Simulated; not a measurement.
**Molecular dynamics of AsNH5 (part 1 of 3)**

AsNH5, multiplicity 2, computed with UKS B3LYP/def2-SVP.

It belongs to a series of runs on one base structure; here: dynamics from the highest image of the converged band. Figures and captions count atoms from 1; the log counts them from 0 in places.

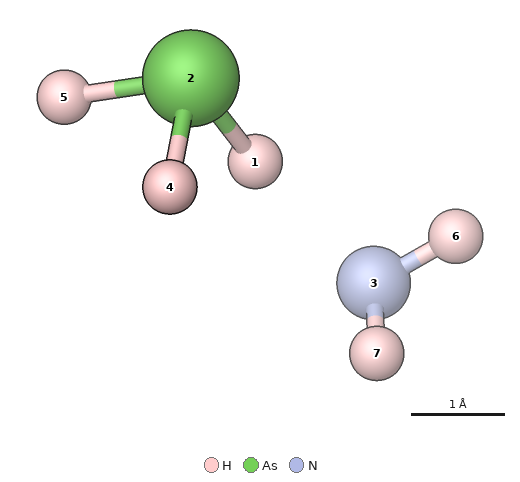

*The starting structure (ball-and-stick view, seen at a tilt; atoms are numbered from 1 in the order of the input).*

Bond lengths as drawn: As–H 1.53 to 1.54 Å and H–N 1.04 Å.

Input
```yaml
crystal:
  periodic: [false, false, false]
  atoms:
    - { symbol: H, position_ang: [0.098879, 0.460953, -0.041008] }
    - { symbol: As, position_ang: [0.105412, 0.95655, -1.502121] }
    - { symbol: "N", position_ang: [-0.330414, -0.481333, 1.784306] }
    - { symbol: H, position_ang: [0.252079, -0.464421, -2.053528] }
    - { symbol: H, position_ang: [1.621099, 1.161646, -1.48186] }
    - { symbol: H, position_ang: [-1.319637, -0.181193, 1.85963] }
    - { symbol: H, position_ang: [-0.427416, -1.452104, 1.434584] }
magnetization:
  spin_polarized: true
  initial_magnetization: 1
basis:
  gaussian: { orbitals: def2-SVP }
hamiltonian:
  xc: b3lyp
md:
  timestep: 0.5
  n_steps: 200
  ensemble: nve
  temperature: 100.0
  initial_velocities: maxwell_boltzmann
  seed: 2724
```

Run as:
```bash
dft run input.yaml --threads 2 --pin off --max-ram 3072MiB --backend cpu --events-out ev --progress --plain --runs-dir out
```

Log
```
Engine: dft, aarch64-unknown-linux-gnu
Functional definition: B3LYP
  parameter a0 = 0.2
  parameter ax = 0.72
  parameter ac = 0.81
  exchange = (1 - a0 - ax)*slater_x + ax*b88_x + a0*exact_x
  correlation = (1 - ac)*vwn_rpa_c + ac*lyp_c
771 factors; integrals over basis functions are off by at most 4.5e-4 eV
mean field evaluation 1: about -62388.3709 eV, gradient 4.7e1 eV
mean field evaluation 2: about -62209.8897 eV, gradient 1.0e2 eV
mean field evaluation 4: about -62401.2648 eV, gradient 1.5e1 eV
mean field evaluation 8: about -62402.8692 eV, gradient 3.1e-1 eV
mean field evaluation 16: about -62402.8772 eV, gradient 8.6e-4 eV
mean field -62402.87715910 eV, -2293.2634374076 hartree, gradient 7.6e-5 eV, S^2 0.753485; 0 other end points of the search recorded, 0 dependent functions left out
the calculation of the forces begins
reference -62402.87737677 eV, -2293.2634454067 hartree; 23, 22 occupied and 48, 49 virtual orbitals, 771 factors
md step     0: t =     0.00 fs  T =   100.0 K  F+E_penalty+E_count = -62402.87715910 eV  E_kin = 0.064630 eV  conserved = -62402.81252910 eV  (32 SCF iters)
these checks for a lower state are left out or cut short: starts, cluster_reference, orbital_swaps, neighbouring_geometries, increment
771 factors; integrals over basis functions are off by at most 4.8e-4 eV
mean field -62402.87627141 eV, -2293.2634047856 hartree, gradient 1.4e-5 eV, S^2 0.753496; 0 other end points of the search recorded, 0 dependent functions left out
the calculation of the forces begins
reference -62402.87648882 eV, -2293.2634127753 hartree; 23, 22 occupied and 48, 49 virtual orbitals, 771 factors
md step     1: t =     0.50 fs  T =    98.6 K  F+E_penalty+E_count = -62402.87627141 eV  E_kin = 0.063757 eV  conserved = -62402.81251422 eV  (29 SCF iters)
[... from here on the SCF iterations and repeated set-up lines of each step are left out, up to the last step ...]
md step     2: t =     1.00 fs  T =    93.9 K  F+E_penalty+E_count = -62402.87316871 eV  E_kin = 0.060696 eV  conserved = -62402.81247307 eV  (29 SCF iters)
md step     3: t =     1.50 fs  T =    86.8 K  F+E_penalty+E_count = -62402.86849600 eV  E_kin = 0.056077 eV  conserved = -62402.81241928 eV  (29 SCF iters)
md step     4: t =     2.00 fs  T =    78.5 K  F+E_penalty+E_count = -62402.86310141 eV  E_kin = 0.050734 eV  conserved = -62402.81236780 eV  (28 SCF iters)
md step     5: t =     2.50 fs  T =    70.4 K  F+E_penalty+E_count = -62402.85779999 eV  E_kin = 0.045469 eV  conserved = -62402.81233063 eV  (27 SCF iters)
md step     6: t =     3.00 fs  T =    63.2 K  F+E_penalty+E_count = -62402.85318189 eV  E_kin = 0.040868 eV  conserved = -62402.81231435 eV  (28 SCF iters)
md step     7: t =     3.50 fs  T =    57.5 K  F+E_penalty+E_count = -62402.84950730 eV  E_kin = 0.037188 eV  conserved = -62402.81231902 eV  (28 SCF iters)
md step     8: t =     4.00 fs  T =    53.2 K  F+E_penalty+E_count = -62402.84670575 eV  E_kin = 0.034367 eV  conserved = -62402.81233850 eV  (28 SCF iters)
md step     9: t =     4.50 fs  T =    49.7 K  F+E_penalty+E_count = -62402.84447511 eV  E_kin = 0.032113 eV  conserved = -62402.81236196 eV  (29 SCF iters)
md step    10: t =     5.00 fs  T =    46.5 K  F+E_penalty+E_count = -62402.84245330 eV  E_kin = 0.030076 eV  conserved = -62402.81237735 eV  (29 SCF iters)
md step    11: t =     5.50 fs  T =    43.4 K  F+E_penalty+E_count = -62402.84040954 eV  E_kin = 0.028034 eV  conserved = -62402.81237507 eV  (29 SCF iters)
md step    12: t =     6.00 fs  T =    40.3 K  F+E_penalty+E_count = -62402.83838749 eV  E_kin = 0.026034 eV  conserved = -62402.81235351 eV  (29 SCF iters)
md step    13: t =     6.50 fs  T =    37.8 K  F+E_penalty+E_count = -62402.83672774 eV  E_kin = 0.024407 eV  conserved = -62402.81232071 eV  (29 SCF iters)
md step    14: t =     7.00 fs  T =    36.6 K  F+E_penalty+E_count = -62402.83593947 eV  E_kin = 0.023647 eV  conserved = -62402.81229215 eV  (29 SCF iters)
md step    15: t =     7.50 fs  T =    37.4 K  F+E_penalty+E_count = -62402.83645925 eV  E_kin = 0.024175 eV  conserved = -62402.81228418 eV  (28 SCF iters)
md step    16: t =     8.00 fs  T =    40.4 K  F+E_penalty+E_count = -62402.83840442 eV  E_kin = 0.026100 eV  conserved = -62402.81230458 eV  (28 SCF iters)
md step    17: t =     8.50 fs  T =    45.0 K  F+E_penalty+E_count = -62402.84145457 eV  E_kin = 0.029106 eV  conserved = -62402.81234811 eV  (28 SCF iters)
md step    18: t =     9.00 fs  T =    50.3 K  F+E_penalty+E_count = -62402.84493241 eV  E_kin = 0.032534 eV  conserved = -62402.81239862 eV  (29 SCF iters)
md step    19: t =     9.50 fs  T =    55.1 K  F+E_penalty+E_count = -62402.84805140 eV  E_kin = 0.035614 eV  conserved = -62402.81243708 eV  (29 SCF iters)
md step    20: t =    10.00 fs  T =    58.4 K  F+E_penalty+E_count = -62402.85020861 eV  E_kin = 0.037758 eV  conserved = -62402.81245051 eV  (29 SCF iters)
md step    21: t =    10.50 fs  T =    60.0 K  F+E_penalty+E_count = -62402.85118876 eV  E_kin = 0.038752 eV  conserved = -62402.81243654 eV  (29 SCF iters)
md step    22: t =    11.00 fs  T =    60.0 K  F+E_penalty+E_count = -62402.85120435 eV  E_kin = 0.038801 eV  conserved = -62402.81240296 eV  (34 SCF iters)
md step    23: t =    11.50 fs  T =    59.4 K  F+E_penalty+E_count = -62402.85077732 eV  E_kin = 0.038414 eV  conserved = -62402.81236345 eV  (29 SCF iters)
md step    24: t =    12.00 fs  T =    59.1 K  F+E_penalty+E_count = -62402.85052599 eV  E_kin = 0.038194 eV  conserved = -62402.81233230 eV  (28 SCF iters)
md step    25: t =    12.50 fs  T =    59.8 K  F+E_penalty+E_count = -62402.85093913 eV  E_kin = 0.038619 eV  conserved = -62402.81232019 eV  (28 SCF iters)
md step    26: t =    13.00 fs  T =    61.7 K  F+E_penalty+E_count = -62402.85220644 eV  E_kin = 0.039875 eV  conserved = -62402.81233145 eV  (29 SCF iters)
md step    27: t =    13.50 fs  T =    64.7 K  F+E_penalty+E_count = -62402.85414979 eV  E_kin = 0.041787 eV  conserved = -62402.81236303 eV  (29 SCF iters)
md step    28: t =    14.00 fs  T =    67.9 K  F+E_penalty+E_count = -62402.85627309 eV  E_kin = 0.043868 eV  conserved = -62402.81240495 eV  (29 SCF iters)
md step    29: t =    14.50 fs  T =    70.4 K  F+E_penalty+E_count = -62402.85792193 eV  E_kin = 0.045479 eV  conserved = -62402.81244257 eV  (29 SCF iters)
md step    30: t =    15.00 fs  T =    71.3 K  F+E_penalty+E_count = -62402.85851533 eV  E_kin = 0.046054 eV  conserved = -62402.81246084 eV  (29 SCF iters)
md step    31: t =    15.50 fs  T =    70.1 K  F+E_penalty+E_count = -62402.85778057 eV  E_kin = 0.045331 eV  conserved = -62402.81245000 eV  (29 SCF iters)
md step    32: t =    16.00 fs  T =    67.3 K  F+E_penalty+E_count = -62402.85590053 eV  E_kin = 0.043489 eV  conserved = -62402.81241108 eV  (29 SCF iters)
md step    33: t =    16.50 fs  T =    63.6 K  F+E_penalty+E_count = -62402.85349168 eV  E_kin = 0.041134 eV  conserved = -62402.81235764 eV  (29 SCF iters)
md step    34: t =    17.00 fs  T =    60.5 K  F+E_penalty+E_count = -62402.85138931 eV  E_kin = 0.039078 eV  conserved = -62402.81231144 eV  (29 SCF iters)
md step    35: t =    17.50 fs  T =    58.8 K  F+E_penalty+E_count = -62402.85031183 eV  E_kin = 0.038020 eV  conserved = -62402.81229227 eV  (29 SCF iters)
md step    36: t =    18.00 fs  T =    59.2 K  F+E_penalty+E_count = -62402.85055771 eV  E_kin = 0.038250 eV  conserved = -62402.81230780 eV  (29 SCF iters)
md step    37: t =    18.50 fs  T =    61.2 K  F+E_penalty+E_count = -62402.85188825 eV  E_kin = 0.039538 eV  conserved = -62402.81234978 eV  (28 SCF iters)
md step    38: t =    19.00 fs  T =    63.8 K  F+E_penalty+E_count = -62402.85365275 eV  E_kin = 0.041254 eV  conserved = -62402.81239915 eV  (28 SCF iters)
md step    39: t =    19.50 fs  T =    66.0 K  F+E_penalty+E_count = -62402.85507965 eV  E_kin = 0.042643 eV  conserved = -62402.81243637 eV  (28 SCF iters)
md step    40: t =    20.00 fs  T =    66.7 K  F+E_penalty+E_count = -62402.85557969 eV  E_kin = 0.043130 eV  conserved = -62402.81245010 eV  (29 SCF iters)
md step    41: t =    20.50 fs  T =    65.7 K  F+E_penalty+E_count = -62402.85492768 eV  E_kin = 0.042488 eV  conserved = -62402.81243970 eV  (29 SCF iters)
md step    42: t =    21.00 fs  T =    63.2 K  F+E_penalty+E_count = -62402.85327586 eV  E_kin = 0.040862 eV  conserved = -62402.81241362 eV  (28 SCF iters)
md step    43: t =    21.50 fs  T =    59.8 K  F+E_penalty+E_count = -62402.85102889 eV  E_kin = 0.038645 eV  conserved = -62402.81238357 eV  (28 SCF iters)
md step    44: t =    22.00 fs  T =    56.2 K  F+E_penalty+E_count = -62402.84865809 eV  E_kin = 0.036297 eV  conserved = -62402.81236071 eV  (29 SCF iters)
md step    45: t =    22.50 fs  T =    52.9 K  F+E_penalty+E_count = -62402.84652464 eV  E_kin = 0.034172 eV  conserved = -62402.81235222 eV  (29 SCF iters)
md step    46: t =    23.00 fs  T =    50.1 K  F+E_penalty+E_count = -62402.84476432 eV  E_kin = 0.032404 eV  conserved = -62402.81235983 eV  (33 SCF iters)
md step    47: t =    23.50 fs  T =    47.8 K  F+E_penalty+E_count = -62402.84325966 eV  E_kin = 0.030880 eV  conserved = -62402.81237944 eV  (28 SCF iters)
md step    48: t =    24.00 fs  T =    45.3 K  F+E_penalty+E_count = -62402.84170498 eV  E_kin = 0.029303 eV  conserved = -62402.81240217 eV  (28 SCF iters)
md step    49: t =    24.50 fs  T =    42.3 K  F+E_penalty+E_count = -62402.83974909 eV  E_kin = 0.027333 eV  conserved = -62402.81241642 eV  (29 SCF iters)
md step    50: t =    25.00 fs  T =    38.3 K  F+E_penalty+E_count = -62402.83717852 eV  E_kin = 0.024767 eV  conserved = -62402.81241173 eV  (29 SCF iters)
md step    51: t =    25.50 fs  T =    33.6 K  F+E_penalty+E_count = -62402.83408029 eV  E_kin = 0.021697 eV  conserved = -62402.81238326 eV  (29 SCF iters)
md step    52: t =    26.00 fs  T =    28.7 K  F+E_penalty+E_count = -62402.83091226 eV  E_kin = 0.018576 eV  conserved = -62402.81233576 eV  (29 SCF iters)
md step    53: t =    26.50 fs  T =    25.0 K  F+E_penalty+E_count = -62402.82842467 eV  E_kin = 0.016141 eV  conserved = -62402.81228371 eV  (28 SCF iters)
md step    54: t =    27.00 fs  T =    23.5 K  F+E_penalty+E_count = -62402.82743236 eV  E_kin = 0.015186 eV  conserved = -62402.81224656 eV  (28 SCF iters)
md step    55: t =    27.50 fs  T =    25.2 K  F+E_penalty+E_count = -62402.82851374 eV  E_kin = 0.016274 eV  conserved = -62402.81224007 eV  (27 SCF iters)
md step    56: t =    28.00 fs  T =    30.2 K  F+E_penalty+E_count = -62402.83176810 eV  E_kin = 0.019500 eV  conserved = -62402.81226859 eV  (28 SCF iters)
md step    57: t =    28.50 fs  T =    37.8 K  F+E_penalty+E_count = -62402.83674904 eV  E_kin = 0.024426 eV  conserved = -62402.81232272 eV  (28 SCF iters)
md step    58: t =    29.00 fs  T =    46.8 K  F+E_penalty+E_count = -62402.84260842 eV  E_kin = 0.030224 eV  conserved = -62402.81238409 eV  (28 SCF iters)
md step    59: t =    29.50 fs  T =    55.6 K  F+E_penalty+E_count = -62402.84837966 eV  E_kin = 0.035946 eV  conserved = -62402.81243387 eV  (28 SCF iters)
md step    60: t =    30.00 fs  T =    63.1 K  F+E_penalty+E_count = -62402.85327113 eV  E_kin = 0.040811 eV  conserved = -62402.81246014 eV  (26 SCF iters)
md step    61: t =    30.50 fs  T =    68.7 K  F+E_penalty+E_count = -62402.85685600 eV  E_kin = 0.044395 eV  conserved = -62402.81246077 eV  (26 SCF iters)
md step    62: t =    31.00 fs  T =    72.2 K  F+E_penalty+E_count = -62402.85911031 eV  E_kin = 0.046668 eV  conserved = -62402.81244215 eV  (26 SCF iters)
md step    63: t =    31.50 fs  T =    74.1 K  F+E_penalty+E_count = -62402.86031708 eV  E_kin = 0.047902 eV  conserved = -62402.81241528 eV  (26 SCF iters)
md step    64: t =    32.00 fs  T =    75.0 K  F+E_penalty+E_count = -62402.86089371 eV  E_kin = 0.048502 eV  conserved = -62402.81239168 eV  (27 SCF iters)
md step    65: t =    32.50 fs  T =    75.5 K  F+E_penalty+E_count = -62402.86120777 eV  E_kin = 0.048827 eV  conserved = -62402.81238041 eV  (27 SCF iters)
md step    66: t =    33.00 fs  T =    75.9 K  F+E_penalty+E_count = -62402.86143426 eV  E_kin = 0.049049 eV  conserved = -62402.81238559 eV  (26 SCF iters)
md step    67: t =    33.50 fs  T =    76.0 K  F+E_penalty+E_count = -62402.86149198 eV  E_kin = 0.049087 eV  conserved = -62402.81240509 eV  (27 SCF iters)
md step    68: t =    34.00 fs  T =    75.3 K  F+E_penalty+E_count = -62402.86107773 eV  E_kin = 0.048647 eV  conserved = -62402.81243098 eV  (28 SCF iters)
md step    69: t =    34.50 fs  T =    73.2 K  F+E_penalty+E_count = -62402.85979288 eV  E_kin = 0.047341 eV  conserved = -62402.81245145 eV  (28 SCF iters)
md step    70: t =    35.00 fs  T =    69.4 K  F+E_penalty+E_count = -62402.85732940 eV  E_kin = 0.044875 eV  conserved = -62402.81245483 eV  (34 SCF iters)
md step    71: t =    35.50 fs  T =    63.8 K  F+E_penalty+E_count = -62402.85365129 eV  E_kin = 0.041217 eV  conserved = -62402.81243450 eV  (28 SCF iters)
md step    72: t =    36.00 fs  T =    56.8 K  F+E_penalty+E_count = -62402.84909105 eV  E_kin = 0.036697 eV  conserved = -62402.81239357 eV  (28 SCF iters)
md step    73: t =    36.50 fs  T =    49.4 K  F+E_penalty+E_count = -62402.84429587 eV  E_kin = 0.031951 eV  conserved = -62402.81234534 eV  (28 SCF iters)
md step    74: t =    37.00 fs  T =    42.9 K  F+E_penalty+E_count = -62402.84002079 eV  E_kin = 0.027713 eV  conserved = -62402.81230781 eV  (28 SCF iters)
md step    75: t =    37.50 fs  T =    38.0 K  F+E_penalty+E_count = -62402.83685159 eV  E_kin = 0.024557 eV  conserved = -62402.81229484 eV  (27 SCF iters)
md step    76: t =    38.00 fs  T =    35.1 K  F+E_penalty+E_count = -62402.83499312 eV  E_kin = 0.022685 eV  conserved = -62402.81230858 eV  (28 SCF iters)
md step    77: t =    38.50 fs  T =    33.9 K  F+E_penalty+E_count = -62402.83423454 eV  E_kin = 0.021895 eV  conserved = -62402.81233912 eV  (28 SCF iters)
md step    78: t =    39.00 fs  T =    33.6 K  F+E_penalty+E_count = -62402.83410191 eV  E_kin = 0.021732 eV  conserved = -62402.81237004 eV  (28 SCF iters)
md step    79: t =    39.50 fs  T =    33.6 K  F+E_penalty+E_count = -62402.83410878 eV  E_kin = 0.021721 eV  conserved = -62402.81238744 eV  (28 SCF iters)
md step    80: t =    40.00 fs  T =    33.4 K  F+E_penalty+E_count = -62402.83397338 eV  E_kin = 0.021588 eV  conserved = -62402.81238549 eV  (28 SCF iters)
md step    81: t =    40.50 fs  T =    33.0 K  F+E_penalty+E_count = -62402.83371389 eV  E_kin = 0.021347 eV  conserved = -62402.81236723 eV  (28 SCF iters)
md step    82: t =    41.00 fs  T =    32.9 K  F+E_penalty+E_count = -62402.83360628 eV  E_kin = 0.021265 eV  conserved = -62402.81234156 eV  (28 SCF iters)
md step    83: t =    41.50 fs  T =    33.6 K  F+E_penalty+E_count = -62402.83404747 eV  E_kin = 0.021728 eV  conserved = -62402.81231923 eV  (28 SCF iters)
md step    84: t =    42.00 fs  T =    35.7 K  F+E_penalty+E_count = -62402.83538608 eV  E_kin = 0.023077 eV  conserved = -62402.81230939 eV  (28 SCF iters)
md step    85: t =    42.50 fs  T =    39.4 K  F+E_penalty+E_count = -62402.83777606 eV  E_kin = 0.025459 eV  conserved = -62402.81231735 eV  (28 SCF iters)
md step    86: t =    43.00 fs  T =    44.5 K  F+E_penalty+E_count = -62402.84109117 eV  E_kin = 0.028748 eV  conserved = -62402.81234332 eV  (28 SCF iters)
md step    87: t =    43.50 fs  T =    50.3 K  F+E_penalty+E_count = -62402.84492186 eV  E_kin = 0.032540 eV  conserved = -62402.81238204 eV  (28 SCF iters)
md step    88: t =    44.00 fs  T =    56.1 K  F+E_penalty+E_count = -62402.84865926 eV  E_kin = 0.036236 eV  conserved = -62402.81242371 eV  (28 SCF iters)
md step    89: t =    44.50 fs  T =    60.6 K  F+E_penalty+E_count = -62402.85165103 eV  E_kin = 0.039195 eV  conserved = -62402.81245630 eV  (28 SCF iters)
md step    90: t =    45.00 fs  T =    63.3 K  F+E_penalty+E_count = -62402.85339017 eV  E_kin = 0.040921 eV  conserved = -62402.81246940 eV  (28 SCF iters)
md step    91: t =    45.50 fs  T =    63.8 K  F+E_penalty+E_count = -62402.85367641 eV  E_kin = 0.041218 eV  conserved = -62402.81245839 eV  (28 SCF iters)
md step    92: t =    46.00 fs  T =    62.3 K  F+E_penalty+E_count = -62402.85268598 eV  E_kin = 0.040259 eV  conserved = -62402.81242712 eV  (28 SCF iters)
md step    93: t =    46.50 fs  T =    59.6 K  F+E_penalty+E_count = -62402.85091026 eV  E_kin = 0.038523 eV  conserved = -62402.81238693 eV  (28 SCF iters)
md step    94: t =    47.00 fs  T =    56.7 K  F+E_penalty+E_count = -62402.84897854 eV  E_kin = 0.036626 eV  conserved = -62402.81235215 eV  (28 SCF iters)
md step    95: t =    47.50 fs  T =    54.3 K  F+E_penalty+E_count = -62402.84743702 eV  E_kin = 0.035103 eV  conserved = -62402.81233353 eV  (33 SCF iters)
md step    96: t =    48.00 fs  T =    53.0 K  F+E_penalty+E_count = -62402.84658243 eV  E_kin = 0.034249 eV  conserved = -62402.81233372 eV  (28 SCF iters)
md step    97: t =    48.50 fs  T =    52.7 K  F+E_penalty+E_count = -62402.84641845 eV  E_kin = 0.034071 eV  conserved = -62402.81234732 eV  (28 SCF iters)
md step    98: t =    49.00 fs  T =    53.2 K  F+E_penalty+E_count = -62402.84673612 eV  E_kin = 0.034371 eV  conserved = -62402.81236485 eV  (28 SCF iters)
md step    99: t =    49.50 fs  T =    54.0 K  F+E_penalty+E_count = -62402.84725935 eV  E_kin = 0.034882 eV  conserved = -62402.81237774 eV  (28 SCF iters)
md step   100: t =    50.00 fs  T =    54.8 K  F+E_penalty+E_count = -62402.84777971 eV  E_kin = 0.035398 eV  conserved = -62402.81238157 eV  (28 SCF iters)
md step   101: t =    50.50 fs  T =    55.5 K  F+E_penalty+E_count = -62402.84822827 eV  E_kin = 0.035851 eV  conserved = -62402.81237678 eV  (28 SCF iters)
md step   102: t =    51.00 fs  T =    56.2 K  F+E_penalty+E_count = -62402.84867197 eV  E_kin = 0.036305 eV  conserved = -62402.81236744 eV  (28 SCF iters)
md step   103: t =    51.50 fs  T =    57.1 K  F+E_penalty+E_count = -62402.84925133 eV  E_kin = 0.036892 eV  conserved = -62402.81235929 eV  (28 SCF iters)
md step   104: t =    52.00 fs  T =    58.4 K  F+E_penalty+E_count = -62402.85008968 eV  E_kin = 0.037732 eV  conserved = -62402.81235783 eV  (28 SCF iters)
md step   105: t =    52.50 fs  T =    60.1 K  F+E_penalty+E_count = -62402.85120578 eV  E_kin = 0.038839 eV  conserved = -62402.81236677 eV  (28 SCF iters)
md step   106: t =    53.00 fs  T =    62.0 K  F+E_penalty+E_count = -62402.85245713 eV  E_kin = 0.040071 eV  conserved = -62402.81238611 eV  (28 SCF iters)
```

Cost: the B3LYP/def2-SVP dynamics run behind this (7 atoms in its input) took 5.7 min of wall time on 2 threads of Arm Neoverse V1, with a peak memory of 0.17 GiB. The host was shared, so the time is rough. The program was a development build.
